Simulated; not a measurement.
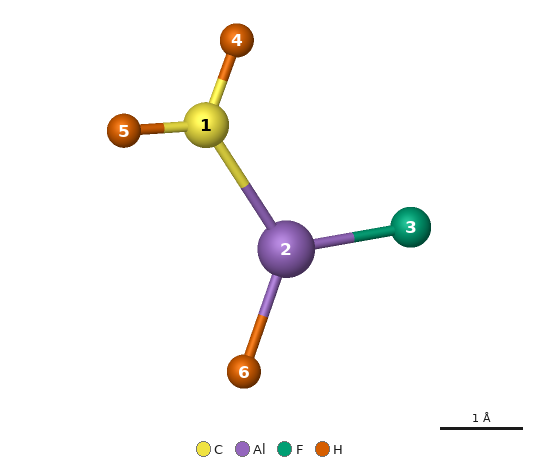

The atoms are numbered. Charge 0, doublet. Computed geometry: PBE-D4/def2-SVP optimisation. No frequency run is at hand to confirm it as a minimum.

Give these bond angles: Al2–C1–H4, Al2–C1–H5, H4–C1–H5, C1–Al2–F3, C1–Al2–H6, F3–Al2–H6.

| angle | degrees |
| --- | --- |
| Al2–C1–H4 | 124.1 |
| Al2–C1–H5 | 123.7 |
| H4–C1–H5 | 112.2 |
| C1–Al2–F3 | 118.0 |
| C1–Al2–H6 | 125.0 |
| F3–Al2–H6 | 117.0 |

Cost: the run behind this (6 atoms in its input) needed 29 s on 2 threads of Arm Neoverse V2. The host was shared, so the time is rough. The program was a development build.
